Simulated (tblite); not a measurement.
# Geometry relaxation, with input and output: C₇H₁₆OSi (part 1 of 4)

The run: geometry relaxation of C₇H₁₆OSi, SMILES CCC[C@@H]1CO[C@H]([SiH3])C1. Method and program: GFN2-xTB geometry optimisation, gas phase (tblite 0.8.0).

It belongs to a series of runs on one base structure; here: CH2 inserted into a C-C bond.

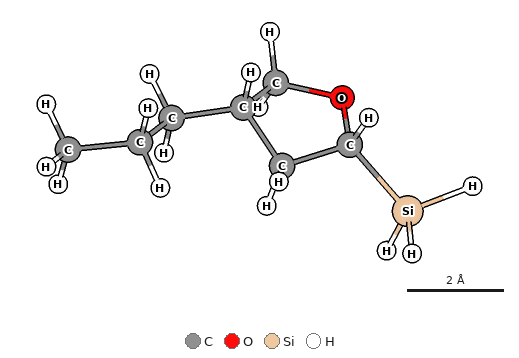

Figure 1. The starting structure (ball-and-stick view, seen at a tilt). Bond lengths as drawn: C–C 1.51 to 1.53 Å, C–H 1.08 to 1.11 Å, C–O 1.44 to 1.46 Å, C–Si 1.88 Å and H–Si 1.49 Å.

**Results in brief**

```json
{"quantity": "outcome", "value": "converged"}
{"quantity": "total energy", "value": "−787.8157 eV"}
{"quantity": "hardware", "value": "1 CPU thread, shared host"}
{"quantity": "wall time", "value": "4.6 s"}
{"quantity": "peak memory", "value": "0.18 GiB"}
```

**Input**
```
{"job": {"kind": "relax", "xc": "GFN2-xTB", "basis": "xTB"}, "charge": 0, "multiplicity": 1}
C      3.646000     0.710400     0.335600
C      2.201000     0.420200     0.745100
C      1.482100    -0.409100    -0.303900
C      0.051600    -0.766300     0.107700
C     -0.684600    -1.601400    -0.916700
O     -2.088600    -1.436400    -0.659000
C     -2.267200    -0.281400     0.209000
Si    -3.698300     0.865700    -0.204700
C     -0.893100     0.392400     0.285700
H      3.658200     1.283200    -0.592700
H      4.140200     1.299900     1.106700
H      4.200000    -0.215000     0.191000
H      1.678700     1.364700     0.937800
H      2.219800    -0.130100     1.703200
H      2.031700    -1.318500    -0.502000
H      1.447600     0.157400    -1.237400
H      0.085000    -1.335400     1.061100
H     -0.497100    -1.250100    -1.943500
H     -0.426900    -2.658700    -0.867500
H     -2.487800    -0.706000     1.206400
H     -3.785400     1.960500     0.801600
H     -3.506000     1.491300    -1.541900
H     -4.995700     0.141600    -0.184700
H     -0.759400     0.929200     1.225000
H     -0.762900     1.116100    -0.533700
```

The first line tells a small driver script what to run in tblite; the rest is the geometry in Å.

Command:
```bash
OMP_NUM_THREADS=1 python <driver script> task.json out
```

**Log**
```
step      E/eV     max force
  0    -787.66021    1.225
  1    -787.72442    0.438
  2    -787.73603    0.272
  3    -787.74555    0.256
  4    -787.75473    0.388
  5    -787.76489    0.349
  6    -787.77287    0.197
  7    -787.77836    0.177
  8    -787.78183    0.153
  9    -787.78438    0.163
 10    -787.78687    0.157
 11    -787.78934    0.161
 12    -787.79148    0.107
 13    -787.79332    0.103
 14    -787.79511    0.115
 15    -787.79674    0.130
 16    -787.79796    0.081
 17    -787.79882    0.082
 18    -787.79958    0.090
 19    -787.80045    0.094
 20    -787.80146    0.093
 21    -787.80243    0.058
 22    -787.80321    0.045
 23    -787.80383    0.052
 24    -787.80441    0.068
 25    -787.80497    0.064
 26    -787.80546    0.042
 27    -787.80584    0.042
 28    -787.80613    0.040
 29    -787.80642    0.037
 30    -787.80673    0.035
 31    -787.80706    0.040
 32    -787.80739    0.036
 33    -787.80773    0.044
 34    -787.80810    0.042
 35    -787.80846    0.038
 36    -787.80878    0.043
 37    -787.80907    0.039
 38    -787.80934    0.041
 39    -787.80961    0.034
 40    -787.80986    0.036
 41    -787.81007    0.024
 42    -787.81026    0.027
 43    -787.81044    0.030
 44    -787.81060    0.030
 45    -787.81073    0.030
 46    -787.81085    0.030
 47    -787.81100    0.031
 48    -787.81121    0.036
 49    -787.81145    0.033
 50    -787.81171    0.036
 51    -787.81197    0.035
 52    -787.81225    0.039
 53    -787.81253    0.041
 54    -787.81278    0.030
 55    -787.81298    0.030
 56    -787.81317    0.032
 57    -787.81339    0.043
 58    -787.81362    0.039
 59    -787.81381    0.021
 60    -787.81391    0.018
 61    -787.81397    0.018
 62    -787.81403    0.018
 63    -787.81408    0.016
 64    -787.81412    0.014
 65    -787.81416    0.013
 66    -787.81419    0.014
 67    -787.81423    0.016
 68    -787.81426    0.013
 69    -787.81429    0.012
 70    -787.81432    0.012
 71    -787.81436    0.013
 72    -787.81440    0.017
 73    -787.81445    0.018
 74    -787.81450    0.017
 75    -787.81455    0.013
 76    -787.81461    0.016
 77    -787.81468    0.018
 78    -787.81475    0.022
 79    -787.81483    0.023
 80    -787.81494    0.024
 81    -787.81508    0.028
 82    -787.81522    0.025
 83    -787.81532    0.018
 84    -787.81540    0.018
 85    -787.81547    0.017
 86    -787.81554    0.015
 87    -787.81559    0.012
 88    -787.81563    0.012
 89    -787.81567    0.013
 90    -787.81569    0.013
 91    -787.81572    0.009
```

**Trajectory as extended XYZ (Å, eV, eV/Å), 33 of the 92 frames kept, from step=0 to step=91**
```
25
Properties=species:S:1:pos:R:3:forces:R:3 step=0 energy=-787.66021
C     3.6460    0.7104    0.3356   -0.1900   0.1820   0.0010
C     2.2010    0.4202    0.7451    0.3520  -0.1010   0.6310
C     1.4821   -0.4091   -0.3039   -0.5240   0.3690  -0.1260
C     0.0516   -0.7663    0.1077    0.7060  -0.4600   0.5990
C    -0.6846   -1.6014   -0.9167   -0.8340   0.0020  -0.3710
O    -2.0886   -1.4364   -0.6590    0.3350   0.5160   0.0820
C    -2.2672   -0.2814    0.2090    0.6030  -0.7680   0.3970
Si   -3.6983    0.8657   -0.2047   -0.9140   0.5050  -0.6400
C    -0.8931    0.3924    0.2857   -0.3430   0.7470  -0.1200
H     3.6582    1.2832   -0.5927    0.0700  -0.0920   0.0570
H     4.1402    1.2999    1.1067    0.0190  -0.0570  -0.0580
H     4.2000   -0.2150    0.1910   -0.0310   0.0590  -0.0140
H     1.6787    1.3647    0.9378    0.0410  -0.1530  -0.1820
H     2.2198   -0.1301    1.7032   -0.0610   0.1120  -0.2920
H     2.0317   -1.3185   -0.5020    0.1910  -0.3070   0.0240
H     1.4476    0.1574   -1.2374   -0.0220   0.0310  -0.0650
H     0.0850   -1.3354    1.0611    0.0370   0.1660  -0.3180
H    -0.4971   -1.2501   -1.9435    0.1290   0.0310   0.0670
H    -0.4269   -2.6587   -0.8675   -0.1400  -0.1270   0.0350
H    -2.4878   -0.7060    1.2064    0.0890   0.0010   0.0350
H    -3.7854    1.9605    0.8016    0.1670  -0.3440  -0.1960
H    -3.5060    1.4913   -1.5419    0.0080  -0.2040   0.3610
H    -4.9957    0.1416   -0.1847    0.4150   0.1340  -0.0050
H    -0.7594    0.9292    1.2250   -0.0450  -0.0640  -0.0060
H    -0.7629    1.1161   -0.5337   -0.0610  -0.1770   0.1030
25
Properties=species:S:1:pos:R:3:forces:R:3 step=3 energy=-787.74555
C     3.6418    0.7147    0.3378    0.0310   0.0160   0.0040
C     2.2093    0.4184    0.7569   -0.0340  -0.0530  -0.0620
C     1.4766   -0.4029   -0.3047    0.0220  -0.0030  -0.0480
C     0.0611   -0.7716    0.1155   -0.0270   0.0220  -0.0210
C    -0.7051   -1.6004   -0.9228    0.0980   0.0730   0.0190
O    -2.0825   -1.4145   -0.6591   -0.1510   0.1290  -0.0790
C    -2.2571   -0.2924    0.2232   -0.1210   0.1780   0.0970
Si   -3.7232    0.8761   -0.2270    0.1890  -0.1650   0.0530
C    -0.8982    0.4048    0.2874    0.0150  -0.0020   0.0440
H     3.6607    1.2796   -0.5915    0.0020  -0.0070  -0.0060
H     4.1430    1.2985    1.1045    0.0550   0.0260   0.0150
H     4.1969   -0.2094    0.1903   -0.0030   0.0110  -0.0080
H     1.6810    1.3574    0.9297   -0.0150   0.0020  -0.0430
H     2.2173   -0.1311    1.6990   -0.0130  -0.0550   0.0400
H     2.0357   -1.3232   -0.4991    0.0010   0.0310   0.0290
H     1.4446    0.1612   -1.2414   -0.0190   0.0090   0.0330
H     0.0891   -1.3339    1.0558    0.0520  -0.0130  -0.0120
H    -0.4894   -1.2470   -1.9427    0.0650   0.0180   0.0190
H    -0.4406   -2.6624   -0.8670   -0.2260   0.0170   0.0000
H    -2.4817   -0.7104    1.2165    0.0750  -0.0500   0.1170
H    -3.7759    1.9420    0.7909    0.0920  -0.1270  -0.0670
H    -3.5044    1.4838   -1.5312    0.0500   0.0160  -0.1370
H    -4.9806    0.1447   -0.1858   -0.0570  -0.0930  -0.0340
H    -0.7626    0.9302    1.2282   -0.0190   0.0530   0.0510
H    -0.7667    1.1121   -0.5351   -0.0590  -0.0330  -0.0040
25
Properties=species:S:1:pos:R:3:forces:R:3 step=6 energy=-787.77287
C     3.6432    0.7190    0.3414    0.0230  -0.0390  -0.0250
C     2.2109    0.4122    0.7565   -0.0240   0.0340  -0.0030
C     1.4780   -0.4016   -0.3087   -0.0780  -0.0100   0.0070
C     0.0595   -0.7680    0.1159    0.0130  -0.0110   0.0720
C    -0.7138   -1.5883   -0.9222   -0.0690   0.0540   0.0100
O    -2.0964   -1.3714   -0.6727    0.0120   0.0440  -0.0790
C    -2.2619   -0.2790    0.2499    0.1390  -0.1380  -0.0200
Si   -3.7184    0.8587   -0.2428    0.1040  -0.1080   0.0450
C    -0.8990    0.4104    0.2992   -0.0090   0.0250   0.0370
H     3.6628    1.2764   -0.5919   -0.0260   0.0470   0.0040
H     4.1535    1.3012    1.1044   -0.0200   0.0150   0.0040
H     4.1945   -0.2030    0.1886    0.0800  -0.0900   0.0040
H     1.6807    1.3503    0.9161   -0.0470   0.0550   0.0580
H     2.2128   -0.1408    1.7008    0.0000   0.0320  -0.0670
H     2.0383   -1.3213   -0.4931   -0.0180  -0.0110  -0.0670
H     1.4389    0.1674   -1.2421    0.0370  -0.0260   0.0300
H     0.1018   -1.3362    1.0520    0.0020   0.0000   0.0070
H    -0.4722   -1.2409   -1.9394   -0.0290  -0.0140   0.0400
H    -0.4914   -2.6612   -0.8663   -0.1350   0.0910   0.0260
H    -2.4635   -0.7220    1.2438    0.0330   0.0370  -0.0800
H    -3.7521    1.9074    0.7730    0.0120   0.1260   0.1060
H    -3.4943    1.4774   -1.5423    0.0570  -0.0420  -0.1190
H    -4.9752    0.1317   -0.1932   -0.0890  -0.1220  -0.0630
H    -0.7677    0.9408    1.2390    0.0670   0.0540  -0.0170
H    -0.7799    1.1050   -0.5377   -0.0350  -0.0030   0.0890
25
Properties=species:S:1:pos:R:3:forces:R:3 step=9 energy=-787.78438
C     3.6458    0.7164    0.3404   -0.0140  -0.0160  -0.0120
C     2.2095    0.4137    0.7543    0.0130   0.0220  -0.0130
C     1.4740   -0.4021   -0.3090    0.0270   0.0100   0.0110
C     0.0582   -0.7666    0.1209   -0.0020  -0.0080  -0.0030
C    -0.7222   -1.5784   -0.9206    0.0070  -0.0090  -0.0040
O    -2.1015   -1.3490   -0.6867    0.0060   0.0240  -0.0210
C    -2.2543   -0.2821    0.2581   -0.0460   0.0600  -0.0250
Si   -3.7099    0.8443   -0.2452   -0.1040   0.0980   0.0080
C    -0.8978    0.4130    0.3088    0.0290  -0.0110   0.0180
H     3.6613    1.2792   -0.5910    0.0030  -0.0020   0.0150
H     4.1550    1.3026    1.1038   -0.0430  -0.0340  -0.0240
H     4.2006   -0.2076    0.1886    0.0010   0.0160   0.0090
H     1.6766    1.3522    0.9166    0.0150   0.0020   0.0330
H     2.2109   -0.1416    1.6956    0.0020   0.0250  -0.0120
H     2.0363   -1.3208   -0.4975   -0.0380  -0.0010  -0.0390
H     1.4396    0.1677   -1.2403   -0.0050  -0.0040  -0.0190
H     0.1070   -1.3382    1.0531   -0.0200  -0.0140   0.0410
H    -0.4678   -1.2390   -1.9350   -0.0130   0.0140  -0.0190
H    -0.5266   -2.6528   -0.8626   -0.0180  -0.0210   0.0350
H    -2.4520   -0.7259    1.2488    0.0180  -0.0650  -0.0260
H    -3.7409    1.9033    0.7737   -0.0150   0.0120  -0.0170
H    -3.4838    1.4669   -1.5555    0.0330  -0.1400   0.0770
H    -4.9779    0.1147   -0.2037    0.0990  -0.0190  -0.0580
H    -0.7624    0.9513    1.2428    0.0520   0.0200   0.0140
H    -0.7887    1.1030   -0.5304    0.0130   0.0410   0.0300
25
Properties=species:S:1:pos:R:3:forces:R:3 step=11 energy=-787.78934
C     3.6461    0.7134    0.3384   -0.0170   0.0240  -0.0020
C     2.2096    0.4165    0.7523   -0.0110  -0.0410  -0.0130
C     1.4731   -0.4015   -0.3083    0.0080   0.0060  -0.0340
C     0.0579   -0.7672    0.1242   -0.0110   0.0060  -0.0190
C    -0.7262   -1.5741   -0.9202    0.0530  -0.0190   0.0010
O    -2.1031   -1.3365   -0.6958   -0.0510   0.0590   0.0120
C    -2.2528   -0.2804    0.2592   -0.0890   0.1300   0.0350
Si   -3.7134    0.8451   -0.2440    0.0220   0.0280   0.0760
C    -0.8951    0.4140    0.3149   -0.0200   0.0190  -0.0090
H     3.6606    1.2809   -0.5893    0.0210  -0.0200  -0.0260
H     4.1514    1.3005    1.1016   -0.0020  -0.0110   0.0180
H     4.2046   -0.2097    0.1895   -0.0410   0.0380  -0.0050
H     1.6755    1.3542    0.9208    0.0450  -0.0120  -0.0120
H     2.2104   -0.1392    1.6913    0.0090  -0.0090   0.0500
H     2.0317   -1.3210   -0.5041   -0.0140   0.0060   0.0050
H     1.4399    0.1669   -1.2405   -0.0360   0.0110  -0.0170
H     0.1073   -1.3401    1.0571   -0.0190   0.0040  -0.0050
H    -0.4676   -1.2373   -1.9340    0.0170   0.0010  -0.0220
H    -0.5451   -2.6497   -0.8574    0.0370  -0.0570   0.0170
H    -2.4451   -0.7327    1.2468   -0.0090  -0.0650  -0.0210
H    -3.7375    1.9052    0.7744   -0.0420   0.0050  -0.0330
H    -3.4754    1.4491   -1.5564    0.0300  -0.0840   0.0210
H    -4.9718    0.1035   -0.2146    0.0520  -0.0200  -0.0350
H    -0.7543    0.9582    1.2453    0.0190  -0.0320   0.0240
H    -0.7916    1.1059   -0.5230    0.0470   0.0350  -0.0040
25
Properties=species:S:1:pos:R:3:forces:R:3 step=14 energy=-787.79511
C     3.6443    0.7130    0.3361    0.0020   0.0170   0.0080
C     2.2089    0.4150    0.7498   -0.0020  -0.0220   0.0180
C     1.4706   -0.4003   -0.3110   -0.0440  -0.0060  -0.0050
C     0.0556   -0.7664    0.1261   -0.0210   0.0210  -0.0140
C    -0.7297   -1.5707   -0.9196   -0.0570   0.0130   0.0030
O    -2.1088   -1.3117   -0.7062    0.0150   0.0390  -0.0220
C    -2.2558   -0.2683    0.2661    0.0880  -0.0680   0.0310
Si   -3.7155    0.8481   -0.2357    0.0520  -0.0460   0.0040
C    -0.8942    0.4188    0.3217    0.0070   0.0260  -0.0010
H     3.6625    1.2804   -0.5912    0.0080  -0.0110  -0.0280
H     4.1474    1.2972    1.1018    0.0140   0.0210   0.0280
H     4.2042   -0.2081    0.1893   -0.0240  -0.0070  -0.0210
H     1.6799    1.3546    0.9231    0.0160  -0.0120  -0.0360
H     2.2109   -0.1378    1.6915    0.0080  -0.0250   0.0120
H     2.0252   -1.3209   -0.5110    0.0080   0.0010   0.0170
H     1.4352    0.1682   -1.2434   -0.0390   0.0180   0.0020
H     0.1056   -1.3411    1.0597   -0.0110   0.0320  -0.0500
H    -0.4647   -1.2364   -1.9342    0.0180  -0.0520   0.0270
H    -0.5638   -2.6509   -0.8493    0.0290   0.0380  -0.0030
H    -2.4382   -0.7480    1.2426   -0.0280   0.0120   0.0140
H    -3.7396    1.9100    0.7724   -0.0770   0.0760   0.0230
H    -3.4605    1.4172   -1.5559    0.0300  -0.0030  -0.0380
H    -4.9585    0.0868   -0.2319   -0.0200  -0.0240   0.0060
H    -0.7425    0.9618    1.2517   -0.0080  -0.0510   0.0260
H    -0.7893    1.1135   -0.5144    0.0360   0.0130  -0.0010
25
Properties=species:S:1:pos:R:3:forces:R:3 step=17 energy=-787.79882
C     3.6434    0.7144    0.3354    0.0090  -0.0230  -0.0010
C     2.2081    0.4115    0.7494    0.0130   0.0230  -0.0080
C     1.4658   -0.4001   -0.3133    0.0270   0.0090   0.0150
C     0.0519   -0.7634    0.1247    0.0210   0.0000  -0.0060
C    -0.7357   -1.5674   -0.9191    0.0120   0.0160  -0.0110
O    -2.1117   -1.2925   -0.7152    0.0100  -0.0130  -0.0200
C    -2.2510   -0.2652    0.2733   -0.0090  -0.0140  -0.0160
Si   -3.7112    0.8465   -0.2290   -0.0250   0.0200  -0.0350
C    -0.8920    0.4239    0.3258    0.0240  -0.0210   0.0190
H     3.6646    1.2784   -0.5951   -0.0120  -0.0010   0.0260
H     4.1459    1.2972    1.1047   -0.0080  -0.0010  -0.0260
H     4.2007   -0.2074    0.1868    0.0110  -0.0200  -0.0060
H     1.6845    1.3534    0.9204   -0.0290   0.0010  -0.0060
H     2.2122   -0.1402    1.6932   -0.0020  -0.0120  -0.0400
H     2.0213   -1.3203   -0.5134   -0.0070   0.0040  -0.0040
H     1.4269    0.1710   -1.2447   -0.0120   0.0060   0.0190
H     0.1025   -1.3381    1.0561   -0.0060   0.0000   0.0030
H    -0.4606   -1.2424   -1.9324    0.0100  -0.0310  -0.0220
H    -0.5706   -2.6477   -0.8439   -0.0110   0.0330   0.0190
H    -2.4372   -0.7570    1.2421    0.0230   0.0200   0.0380
H    -3.7524    1.9215    0.7719   -0.0690  -0.0060  -0.0430
H    -3.4472    1.3958   -1.5586    0.0210   0.0060   0.0140
H    -4.9508    0.0742   -0.2418    0.0210   0.0110   0.0300
H    -0.7357    0.9573    1.2597   -0.0050  -0.0140   0.0320
H    -0.7827    1.1207   -0.5088   -0.0070   0.0040   0.0310
25
Properties=species:S:1:pos:R:3:forces:R:3 step=20 energy=-787.80146
C     3.6444    0.7119    0.3347   -0.0040  -0.0020  -0.0120
C     2.2092    0.4122    0.7478   -0.0170  -0.0130  -0.0160
C     1.4658   -0.3984   -0.3134   -0.0030   0.0010  -0.0250
C     0.0526   -0.7611    0.1234   -0.0030  -0.0070   0.0220
C    -0.7379   -1.5620   -0.9206    0.0540  -0.0130  -0.0060
O    -2.1120   -1.2796   -0.7246    0.0000   0.0170   0.0430
C    -2.2481   -0.2653    0.2770   -0.0460   0.0800   0.0130
Si   -3.7101    0.8467   -0.2297    0.0190  -0.0070   0.0160
C    -0.8880    0.4249    0.3324   -0.0480   0.0050   0.0160
H     3.6641    1.2769   -0.5943   -0.0020   0.0080  -0.0110
H     4.1444    1.2973    1.1028    0.0180  -0.0150  -0.0090
H     4.2003   -0.2107    0.1838    0.0100  -0.0020   0.0100
H     1.6827    1.3528    0.9171   -0.0040   0.0030   0.0150
H     2.2127   -0.1443    1.6877   -0.0060   0.0020   0.0050
H     2.0182   -1.3193   -0.5157    0.0140   0.0020  -0.0160
H     1.4192    0.1745   -1.2424    0.0230   0.0110  -0.0130
H     0.0998   -1.3363    1.0537    0.0140  -0.0350   0.0230
H    -0.4555   -1.2520   -1.9353    0.0070   0.0160  -0.0450
H    -0.5781   -2.6403   -0.8365   -0.0020  -0.0550   0.0260
H    -2.4320   -0.7592    1.2474    0.0270   0.0070  -0.0440
H    -3.7742    1.9288    0.7637   -0.0450  -0.0280  -0.0550
H    -3.4335    1.3830   -1.5601    0.0160   0.0270  -0.0100
H    -4.9432    0.0664   -0.2432   -0.0060   0.0000   0.0210
H    -0.7322    0.9511    1.2710   -0.0040  -0.0130   0.0090
H    -0.7795    1.1263   -0.4986   -0.0130   0.0090   0.0420
25
Properties=species:S:1:pos:R:3:forces:R:3 step=23 energy=-787.80383
C     3.6446    0.7093    0.3324   -0.0070   0.0130  -0.0080
C     2.2088    0.4117    0.7449   -0.0020  -0.0100   0.0070
C     1.4649   -0.3967   -0.3159   -0.0220  -0.0020  -0.0090
C     0.0527   -0.7597    0.1244   -0.0080  -0.0070   0.0040
C    -0.7358   -1.5589   -0.9225   -0.0350  -0.0180   0.0230
O    -2.1106   -1.2656   -0.7288    0.0130  -0.0010   0.0010
C    -2.2482   -0.2582    0.2814    0.0450  -0.0180  -0.0070
Si   -3.7092    0.8469   -0.2309   -0.0110  -0.0190  -0.0340
C    -0.8881    0.4265    0.3411    0.0250   0.0130   0.0120
H     3.6635    1.2762   -0.5951    0.0070  -0.0010  -0.0270
H     4.1452    1.2951    1.0996    0.0200  -0.0160   0.0040
H     4.2007   -0.2138    0.1821   -0.0060   0.0140   0.0050
H     1.6809    1.3519    0.9158    0.0210  -0.0090   0.0160
H     2.2123   -0.1478    1.6829   -0.0080   0.0100   0.0190
H     2.0169   -1.3178   -0.5204    0.0070   0.0140  -0.0230
H     1.4148    0.1794   -1.2424    0.0270   0.0010  -0.0250
H     0.0991   -1.3388    1.0536    0.0270  -0.0180  -0.0100
H    -0.4501   -1.2601   -1.9421   -0.0130   0.0080   0.0500
H    -0.5847   -2.6390   -0.8261   -0.0060  -0.0120  -0.0010
H    -2.4246   -0.7604    1.2476   -0.0220  -0.0030  -0.0200
H    -3.8027    1.9339    0.7492   -0.0170   0.0160  -0.0040
H    -3.4180    1.3739   -1.5618    0.0020   0.0290  -0.0130
H    -4.9361    0.0590   -0.2415   -0.0270  -0.0170   0.0010
H    -0.7295    0.9431    1.2840   -0.0030   0.0050   0.0210
H    -0.7776    1.1340   -0.4833   -0.0050   0.0290   0.0180
```

Hardware used: one thread of Intel Xeon at 2.5 GHz. The machine was shared with other jobs.
